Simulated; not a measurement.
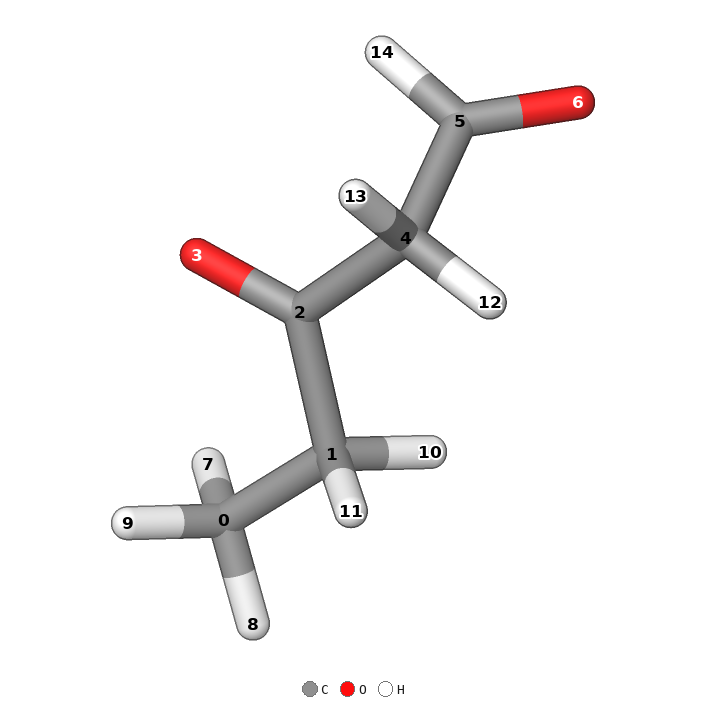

The picture shows the input geometry. Atoms are numbered from 0, in the order of the input.

Input:

```yaml
crystal:
  periodic: [false, false, false]
  atoms:
    - {symbol: C, position_ang: [-1.162779, 0.509985, 1.958044]}
    - {symbol: C, position_ang: [-0.311012, -0.332691, 1.034976]}
    - {symbol: C, position_ang: [0.318858, 0.441515, -0.089595]}
    - {symbol: O, position_ang: [0.169774, 1.627541, -0.241613]}
    - {symbol: C, position_ang: [1.143382, -0.360501, -1.083387]}
    - {symbol: C, position_ang: [0.482779, -0.312101, -2.439503]}
    - {symbol: O, position_ang: [0.211981, -1.285316, -3.083582]}
    - {symbol: H, position_ang: [-1.979518, 0.982958, 1.411051]}
    - {symbol: H, position_ang: [-1.589268, -0.101557, 2.754773]}
    - {symbol: H, position_ang: [-0.573419, 1.307674, 2.412331]}
    - {symbol: H, position_ang: [-0.885725, -1.150116, 0.579715]}
    - {symbol: H, position_ang: [0.501115, -0.834834, 1.576486]}
    - {symbol: H, position_ang: [1.291490, -1.398398, -0.786612]}
    - {symbol: H, position_ang: [2.110743, 0.145380, -1.174125]}
    - {symbol: H, position_ang: [0.249801, 0.709661, -2.799560]}
basis:
  gaussian: {orbitals: def2-SVP}
magnetization: {spin_polarized: true, initial_magnetization: 0}
hamiltonian: {xc: {name: revPBE}}
md: {timestep: 1 fs, n_steps: 30, ensemble: nvt_nose_hoover, temperature: 300, initial_velocities: maxwell_boltzmann, seed: 698}
```

Command:

```sh
dft run in.yaml --threads 4 --pin off --events-out ev --progress --plain --max-ram 11315MiB
```

What the program printed (its end):

```
mean field -9399.27397551 eV, -345.4169475433 hartree, gradient 1.8e-5 eV, S^2 0.000000; 1 other end points of the search recorded, 0 dependent functions left out
the calculation of the forces begins
reference -9399.27401830 eV, -345.4169491156 hartree; 27, 27 occupied and 111, 111 virtual orbitals, 1540 factors
md step    30: t =    30.00 fs  T =   149.0 K  F+E_penalty+E_count = -9399.27397551 eV  E_kin = 0.250395 eV  conserved = -9399.03373587 eV  (35 SCF iters)
Total energy: -9399.27401830 eV, -345.4169491156 hartree
Atom 0 at    -1.215699     0.488426     1.997749 Å, force     0.797033     1.102366    -1.387306 eV/Å
Atom 1 at    -0.320412    -0.360789     1.059570 Å, force     0.536289     0.861187    -0.340970 eV/Å
Atom 2 at     0.374851     0.453555    -0.104873 Å, force    -0.455752     0.332497     0.504378 eV/Å
Atom 3 at     0.142573     1.638339    -0.346398 Å, force     0.194373    -0.789896     0.439593 eV/Å
Atom 4 at     1.257057    -0.379893    -1.080808 Å, force    -2.057088    -1.068016     1.241849 eV/Å
Atom 5 at     0.524678    -0.307590    -2.386260 Å, force    -1.173325    -0.127668    -1.307535 eV/Å
Atom 6 at     0.132609    -1.245832    -3.069681 Å, force     0.503740     0.371947     0.503225 eV/Å
Atom 7 at    -2.083540     0.957694     1.403849 Å, force     1.121993    -0.203958     0.622413 eV/Å
Atom 8 at    -1.683428    -0.156382     2.741386 Å, force     0.024315    -0.146155     0.723265 eV/Å
Atom 9 at    -0.495647     1.285571     2.407525 Å, force    -1.342555    -0.596496     0.047017 eV/Å
Atom 10 at    -0.941634    -1.085305     0.525370 Å, force    -0.201460    -0.698353    -0.295336 eV/Å
Atom 11 at     0.476995    -0.940713     1.610992 Å, force    -0.430458     0.250697    -0.235524 eV/Å
Atom 12 at     1.352163    -1.415532    -0.700172 Å, force     0.177156    -0.058576    -0.295816 eV/Å
Atom 13 at     2.196796     0.079554    -1.179715 Å, force     1.967167     1.054284    -0.141936 eV/Å
Atom 14 at     0.216655     0.763363    -2.641940 Å, force     0.338572    -0.283860    -0.077316 eV/Å
Dipole moment:     0.210082    -0.160137     0.477425 e Å
```

The calculation finished and met its thresholds.

Cost: the run behind this (15 atoms in its input) needed 82 s of wall time on 4 threads of Arm Neoverse V2. The host was shared, so the time is rough. The program was a development build.
